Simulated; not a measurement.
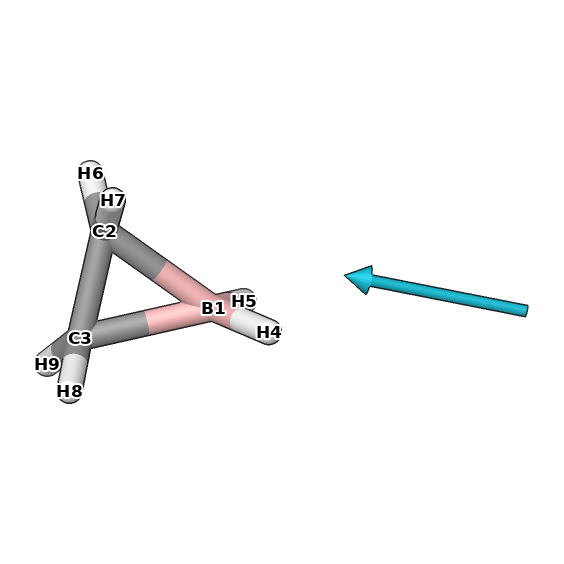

The arrow beside the molecule shows the direction of the dipole moment, from the negative to the positive end (its length means nothing). Charge 0, doublet. Computed geometry: PBE0-D4/def2-TZVP optimisation. No frequency run is at hand to confirm it as a minimum. Properties computed with UKS PBE0-D4/def2-TZVP.

Question: How large is the dipole moment?

Answer: 1.79 D; it points from the side of H4, H5 to the side of H6, H7, H8, H9 (the outermost atoms at the two ends).

The PBE0-D4/def2-TZVP run behind this (9 atoms in its input) took 14 s (wall time) on 2 threads of Arm Neoverse V2. The host was shared, and the program was a development build.
